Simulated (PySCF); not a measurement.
CH3ClOSi: polarizability calculation

CH3ClOSi, computed with BLYP/ma-def2-SVP, RKS (PySCF 2.14.0).

The run did not end well. The geometry comes from this level: PBE0-D4/def2-TZVP.

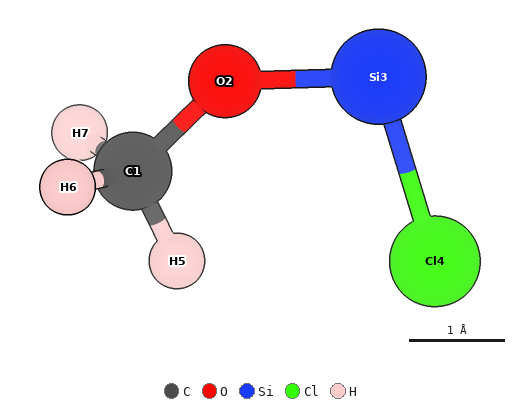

The structure as given in the input (ball-and-stick view, seen at a tilt; atoms are numbered from 1 in the order of the input). Bond lengths as drawn: Cl–Si 2.12 Å, C–H 1.09 Å, C–O 1.41 Å and O–Si 1.62 Å.

### What the run reported

```csv
quantity,value
outcome,stopped at the time limit
basis functions,86
hardware,"1 thread of Arm Neoverse V2, 24 GiB of memory available, shared host"
wall time,4.1 min
peak memory,0.49 GiB
```

### Diagnosis

The run was cut off by its time limit, so the output is incomplete.

### Input (run.py)
```python
import numpy
from pyscf import gto, dft
from pyscf.prop.polarizability import rks

mol = gto.M(
    atom='''
C    0.358500   0.753000   0.161900
O    0.325300  -0.536800   0.737700
Si  -0.350800  -1.972000   0.392500
Cl  -1.396200  -1.586200  -1.406400
H   -0.214900   0.786500  -0.766400
H   -0.058000   1.466900   0.874700
H    1.397200   1.020600  -0.039700
''',
    basis='ma-def2-svp',
    max_memory=1860,
    verbose=3,
)

mf = dft.RKS(mol)
mf.xc = 'blyp'
mf.grids.level = 4
mf.conv_tol = 1e-10
mf.kernel()
if not mf.converged:
    mf = mf.newton().run(mf.mo_coeff, mf.mo_occ)

energy = mf.e_tot
print('E = %.10f Eh' % energy)
pol = rks.Polarizability(mf)
alpha = pol.polarizability()
print('isotropic polarizability %.4f bohr^3' % (numpy.trace(alpha) / 3))
alpha_w = pol.polarizability_with_freq(freq=0.0774)
```

Launched with:
```bash
OMP_NUM_THREADS=1 python run.py
```

### Output
```
converged SCF energy = -864.523655195749
E = -864.5236551957 Eh
isotropic polarizability 57.3897 bohr^3
```
